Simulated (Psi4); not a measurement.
# One shape, several levels: C2H3O (acetyl radical)

Wanted: a comparison of 3 runs (UB86bPBE/cc-pVDZ-DK, UB1LYP/jun-cc-pVDZ) of C2H3O (acetyl radical). 

Program for the calculation: Psi4 1.11.

2 further runs of the same task are left out: 2 set aside as unsound or not needed.

## 1. The structure to begin with

C2H3O: 6 atoms, total charge 0, spin state doublet. SMILES: `C[C]=O`. The shape is that of a PBE0-D4/def2-TZVP optimisation.

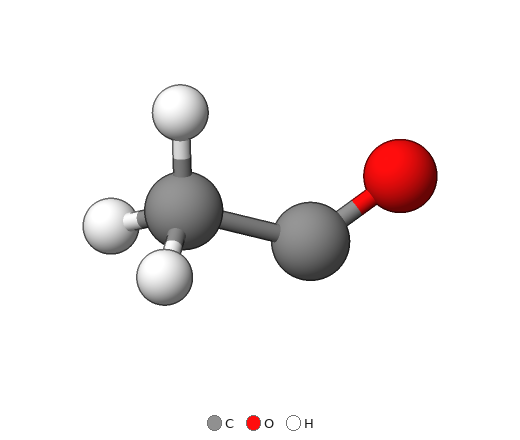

Viewed from a chosen angle; carbon grey, oxygen red, hydrogen white.

## 2. Energy and one-electron properties at UB86bPBE/cc-pVDZ-DK (density fitting) (run 1)

run.py

```python
import psi4

psi4.set_memory(1600000000)
psi4.set_num_threads(1)
psi4.set_output_file('c2h3o.out', False)

molecule = psi4.geometry("""
0 2
C     -0.150600     0.360900    -0.246200
C     -0.095300    -0.937800     0.496900
O      0.811800    -1.439800     1.050900
H     -0.929700     0.983800     0.196900
H      0.814100     0.875700    -0.222400
H     -0.450200     0.157100    -1.276100
units angstrom
symmetry c1
""")

psi4.set_options({
    'reference': 'uks',
    'scf_type': 'mem_df',
})

e, wfn = psi4.energy('b86bpbe/cc-pVDZ-DK', return_wfn=True)
psi4.oeprop(wfn, 'MBIS_CHARGES', 'NO_OCCUPATIONS', title='B86BPBE')
print(f'b86bpbe/cc-pVDZ-DK energy: {e:.10f} Eh')
```

Run with:

```
$ python run.py
```

c2h3o.out:

```text
[...]
  Running in c1 symmetry.
[...]
  Nuclear repulsion =   63.255822701475459
[...]
  Multiplicity = 2
[...]
  Nalpha       = 12
  Nbeta        = 11
[...]
    Number of basis functions: 57
[...]
   @DF-UKS iter   1:  -152.90097565446962   -2.02220e-01   1.21913e-02 DIIS/ADIIS
[...]
   @DF-UKS iter   9:  -153.14370249400497   -1.05109e-08   4.69554e-07 DIIS
[...]
   @S^2 Observed:                7.515140682E-01
[...]
    Orbital Energies [Eh]
    ---------------------
    Alpha Occupied:
       1A    -18.808509     2A     -9.985906     3A     -9.932973
       4A     -0.999953     5A     -0.694046     6A     -0.483936
       7A     -0.414922     8A     -0.411844     9A     -0.406217
      10A     -0.346558    11A     -0.334452    12A     -0.142272
    Alpha Virtual:
      13A     -0.053581    14A      0.050109    15A      0.094791
      16A      0.098448    17A      0.186556    18A      0.235210
      19A      0.398410    20A      0.414108    21A      0.442245
      22A      0.465091    23A      0.470883    24A      0.569604
      25A      0.573280    26A      0.587083    27A      0.622576
[...]
  @DF-UKS Final Energy:  -153.14370249400497
   => Energetics <=
    Nuclear Repulsion Energy =             63.2558227014754593
    One-Electron Energy =                -332.4478344273151151
    Two-Electron Energy =                 136.5262878061517426
    DFT Exchange-Correlation Energy =     -20.4779785743170208
    Empirical Dispersion Energy =           0.0000000000000000
    VV10 Nonlocal Energy =                  0.0000000000000000
    Total Energy =                       -153.1437024940049696
[...]
 Multipole Moments:
 ------------------------------------------------------------------------------------
     Multipole            Electronic (a.u.)      Nuclear  (a.u.)        Total (a.u.)
 ------------------------------------------------------------------------------------
 L = 1.  Multiply by 2.5417464519 to convert [e a0] to [Debye]
 Dipole X            :          0.9047118           -1.1462802           -0.2415684
 Dipole Y            :         -3.0311175            3.7120173            0.6808998
 Dipole Z            :          1.9708910           -2.4270709           -0.4561799
 Magnitude           :                                                    0.8544471
[...]
```

Standard output:

```text
b86bpbe/cc-pVDZ-DK energy: -153.1437024940 Eh
```

Run time: 10 s. Hardware: 1 thread of AMD EPYC 7B13 (Zen 3), shared host; peak memory 0.41 GiB.

Atomic charges (e):

| atom | MBIS |
| --- | --- |
| C1 | -0.401 |
| C2 | +0.187 |
| O3 | -0.238 |
| H4 | +0.159 |
| H5 | +0.132 |
| H6 | +0.160 |

## 3. The charge distribution at UB86bPBE/cc-pVDZ-DK (sfX2C, density fitting) (run 2)

job.dat

```
memory 1.6 GB

molecule molecule1 {
  0 2
  C
  C 1 1.49729
  O 2 1.175479 1 129.25863
  H 1 1.091485 2 108.65592 3 -123.11505
  H 1 1.093724 4 110.61849 2 -122.58171
  H 1 1.091782 4 107.07385 5 -120.47984
  symmetry c1
}

set globals {
  reference uks
  scf_type mem_df
  relativistic x2c
}

e, wfn = energy('b86bpbe/cc-pVDZ-DK', return_wfn=True)
oeprop(wfn, 'MBIS_CHARGES', 'NO_OCCUPATIONS', title='B86BPBE')
```

Run with:

```
$ psi4 -n 1 job.dat job.out
```

job.out:

```text
[...]
  Running in c1 symmetry.
[...]
  Nuclear repulsion =   63.255817401350768
[...]
  Multiplicity = 2
[...]
  Nalpha       = 12
  Nbeta        = 11
[...]
    Number of basis functions: 57
[...]
    WARNING: The X2C and Dirac Hamiltonians have substatially different eigenvalues!
             This is probably caused by the recontraction of the basis set.
[...]
   @DF-UKS iter   1:  -152.98729717700721   -2.03011e-01   1.22254e-02 ADIIS/DIIS
[...]
   @DF-UKS iter   9:  -153.23108695346309   -1.07410e-08   4.69888e-07 DIIS
[...]
   @S^2 Observed:                7.515134394E-01
[...]
    Orbital Energies [Eh]
    ---------------------
    Alpha Occupied:
       1A    -18.830756     2A     -9.992356     3A     -9.939410
       4A     -1.001323     5A     -0.694436     6A     -0.484372
       7A     -0.414780     8A     -0.411696     9A     -0.406217
      10A     -0.346388    11A     -0.334314    12A     -0.142239
    Alpha Virtual:
      13A     -0.053475    14A      0.049963    15A      0.094793
      16A      0.098481    17A      0.186375    18A      0.234853
      19A      0.398424    20A      0.414079    21A      0.442137
      22A      0.465054    23A      0.470821    24A      0.569504
      25A      0.573179    26A      0.586927    27A      0.622346
[...]
  @DF-UKS Final Energy:  -153.23108695346309
   => Energetics <=
    Nuclear Repulsion Energy =             63.2558174013507681
    One-Electron Energy =                -332.5478016460868389
    Two-Electron Energy =                 136.5408862003885417
    DFT Exchange-Correlation Energy =     -20.4799889091155727
    Empirical Dispersion Energy =           0.0000000000000000
    VV10 Nonlocal Energy =                  0.0000000000000000
    Total Energy =                       -153.2310869534630910
[...]
 Multipole Moments:
 ------------------------------------------------------------------------------------
     Multipole            Electronic (a.u.)      Nuclear  (a.u.)        Total (a.u.)
 ------------------------------------------------------------------------------------
 L = 1.  Multiply by 2.5417464519 to convert [e a0] to [Debye]
 Dipole X            :          0.0024626           -0.0046164           -0.0021538
 Dipole Y            :         -0.7989802            1.0166039            0.2176237
 Dipole Z            :          3.6416944           -4.4665648           -0.8248704
 Magnitude           :                                                    0.8530978
[...]
```

Run time: 11 s. Hardware: 1 thread of AMD EPYC 7B13 (Zen 3), shared host; peak memory 0.41 GiB.

Atomic charges (e):

| atom | MBIS |
| --- | --- |
| C1 | -0.401 |
| C2 | +0.187 |
| O3 | -0.238 |
| H4 | +0.160 |
| H5 | +0.132 |
| H6 | +0.160 |

## 4. Energy and one-electron properties at UB1LYP/jun-cc-pVDZ (C-PCM carbon tetrachloride) (run 3)

calc.inp

```
memory 1.6 GB

molecule m {
  0 2
  C     -0.150600     0.360900    -0.246200
  C     -0.095300    -0.937800     0.496900
  O      0.811800    -1.439800     1.050900
  H     -0.929700     0.983800     0.196900
  H      0.814100     0.875700    -0.222400
  H     -0.450200     0.157100    -1.276100
  units angstrom
  symmetry c1
}

set {
  basis         jun-cc-pVDZ
  reference     uks
  scf_type      pk
  d_convergence 1e-05
  maxiter       100
  pcm           true
}

pcm = {
  Units = Angstrom
  Medium {
    SolverType = CPCM
    Solvent = CCl4
  }
  Cavity {
    Type = GePol
    RadiiSet = Bondi
    Scaling = True
    Area = 0.5
    Mode = Implicit
  }
}

result, w = energy("b1lyp", return_wfn=True)
oeprop(w, "MBIS_CHARGES", "DIPOLE", "MAYER_INDICES", "LOWDIN_CHARGES", title="B1LYP")
print_variables()
```

Run with:

```
$ psi4 -i calc.inp -o calc.out -n 1
```

calc.out:

```text
[...]
  Running in c1 symmetry.
[...]
  Nuclear repulsion =   63.255822701475459
[...]
  Multiplicity = 2
[...]
  Nalpha       = 12
  Nbeta        = 11
[...]
    Number of basis functions: 69
[...]
   @UKS iter   1:  -152.91546986283700   -3.96143e-01   9.69192e-03 DIIS/ADIIS
[...]
   @UKS iter   8:  -153.13208931201888   -1.83073e-07   1.70350e-06 DIIS
[...]
   @S^2 Observed:                7.530369919E-01
[...]
    Orbital Energies [Eh]
    ---------------------
    Alpha Occupied:
       1A    -19.297708     2A    -10.361105     3A    -10.288974
       4A     -1.128748     5A     -0.783942     6A     -0.567330
       7A     -0.489956     8A     -0.479335     9A     -0.471417
      10A     -0.404992    11A     -0.404522    12A     -0.209920
    Alpha Virtual:
      13A     -0.019368    14A      0.020083    15A      0.036120
      16A      0.048517    17A      0.052121    18A      0.080469
      19A      0.083665    20A      0.091211    21A      0.147085
      22A      0.149725    23A      0.162529    24A      0.203926
      25A      0.217313    26A      0.221515    27A      0.253513
[...]
  @UKS Final Energy:  -153.13208931201888
   => Energetics <=
    Nuclear Repulsion Energy =             63.2558227014754593
    One-Electron Energy =                -332.1842412918408058
    Two-Electron Energy =                 131.3159778882971409
    DFT Exchange-Correlation Energy =     -15.5166033948399118
    Empirical Dispersion Energy =           0.0000000000000000
    VV10 Nonlocal Energy =                  0.0000000000000000
    PCM Polarization Energy =              -0.0030452151107466
    Total Energy =                       -153.1320893120188771
[...]
 Multipole Moments:
 ------------------------------------------------------------------------------------
     Multipole            Electronic (a.u.)      Nuclear  (a.u.)        Total (a.u.)
 ------------------------------------------------------------------------------------
 L = 1.  Multiply by 2.5417464519 to convert [e a0] to [Debye]
 Dipole X            :          0.7770762           -1.1462802           -0.3692040
 Dipole Y            :         -2.7922349            3.7120173            0.9197825
 Dipole Z            :          1.7992480           -2.4270709           -0.6278229
 Magnitude           :                                                    1.1732318
[...]
```

Wall time 13 s (1 thread of AMD EPYC 7B13 (Zen 3), shared host); peak memory 0.53 GiB.

Atomic charges (e):

| atom | Löwdin | MBIS |
| --- | --- | --- |
| C1 | -0.179 | -0.421 |
| C2 | -0.030 | +0.232 |
| O3 | -0.101 | -0.321 |
| H4 | +0.106 | +0.176 |
| H5 | +0.097 | +0.157 |
| H6 | +0.107 | +0.177 |

## 5. The series

| run | level | integrals | integral approximation | energy (Eh) | dipole moment (D) | HOMO energy (eV) | LUMO energy (eV) | wall time |
| --- | --- | --- | --- | --- | --- | --- | --- | --- |
| 1 | UB86bPBE/cc-pVDZ-DK (density fitting) | mem_df | program's default | -153.143702 | 2.17 | -3.87 | -2.24 | 10 s |
| 2 | UB86bPBE/cc-pVDZ-DK (sfX2C, density fitting) | mem_df | program's default | -153.231087 | 2.17 | -3.87 | -2.24 | 11 s |
| 3 | UB1LYP/jun-cc-pVDZ (C-PCM carbon tetrachloride) | pk | none | -153.132089 | 2.98 | -5.71 | -1.67 | 13 s |

## 6. Outcome

| quantity | value |
| --- | --- |
| run 3: total energy | -153.13209 Eh |
| run 3: dipole moment | 2.98 D |
| run 3: HOMO energy (highest over α and β) | -5.71 eV |
| run 3: LUMO energy (lowest over α and β) | -1.67 eV |
| run 3: solvent term in the energy | -8.0 kJ/mol |
| run 3: ⟨S²⟩ | 0.753 |

In words: The dipole moment (its size) runs from 2.17 D (UB86bPBE/cc-pVDZ-DK) to 2.98 D (UB1LYP/jun-cc-pVDZ). The two ends differ in method and basis and solvent and Hamiltonian. Totals of different functionals can't be ranked against each other. In run 1 relativity is left out where basis or elements ask for it. All runs together took 35 s, the longest 13 s.
